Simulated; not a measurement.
## Run report: Ag, single-point calculation

- system: Ag (Pm-3m, 1 atom in the cell)
- method: DFT, PBE, all-electron datasets made for the crystal, Ueff = 2 eV on Ag d

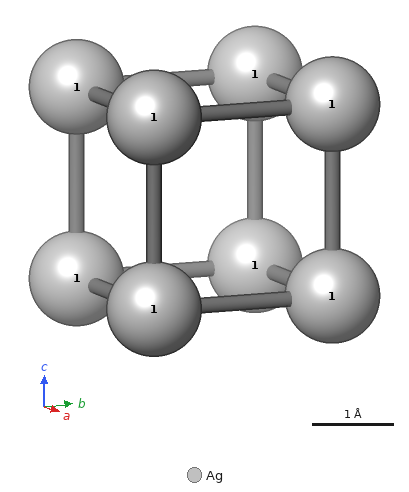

Fig. 1: The input geometry (ball-and-stick view of the cell of the calculation, seen slightly off an axis; atoms are numbered from 1 in the order of the input). Near neighbours in the crystal (not all of them lie inside the picture): Ag has 6 Ag at 2.42 Å.

**Input**
```yaml
crystal:
  lattice:
    - [2.4192072676, 0.0, 0.0]
    - [0.0, 2.4192072676, 0.0]
    - [0.0, 0.0, 2.4192072676]
  atoms:
    - { symbol: Ag, position: [0.0, 0.0, 0.0] }
kpoints:
  mp_grid: { grid: [16, 16, 16] }
scf:
  occupations: { method: fermi_dirac, width: 0.08 }
hamiltonian:
  xc: pbe
  pseudopotentials: { kind: all_electron, datasets: crystal }
  hubbard: { sites: [{ species: Ag, l: d, u_eff: 2.0 }], double_counting: fll }
output:
  forces: true
  stress: true
  eigenvalues: true
```

Launched with:
```bash
dft run input.yaml --threads 1 --pin off --max-ram 2048MiB --backend cpu --events-out ev --progress --plain --runs-dir out
```

**What the program printed**
```
Error: 2 input errors — fix all and re-run
  2. hamiltonian.pseudopotentials.datasets: crystal with hamiltonian.hubbard without hamiltonian.hubbard.projectors: augmentation-sphere — beside datasets made for the crystal a Hubbard term projects on shells inside the augmentation spheres: set hamiltonian.hubbard.projectors: augmentation-sphere, with a U that was fitted under it, at the same cutoff radius
```

**What the run reported**

```json
{"quantity": "outcome", "value": "refused by the program"}
{"quantity": "space group (tolerance 0.01 Å)", "value": "Pm-3m (221)"}
{"quantity": "hardware", "value": "1 thread of Arm Neoverse V1, 24 GiB of memory available, shared host"}
```

**Diagnosis**

Settings chosen away from the usual ones: hamiltonian.hubbard = {"sites": [{"species": "Ag", "l": "d", "u_eff": 2.0}], "double_counting": "fll"}. The program refused the input: “2 input errors — fix all and re-run 2. hamiltonian.pseudopotentials.datasets: crystal with hamiltonian.hubbard without hamiltonian.hubbard.projectors: augmentation-sphere — beside datasets made for the crystal a Hubbard term projects on shells inside the augmentation spheres: set hamiltonian.hubbard.projectors: …”

The run behind this lasted 0.31 s of wall time on one thread of Arm Neoverse V1. The machine was shared, so the time is rough. The program was a development build.
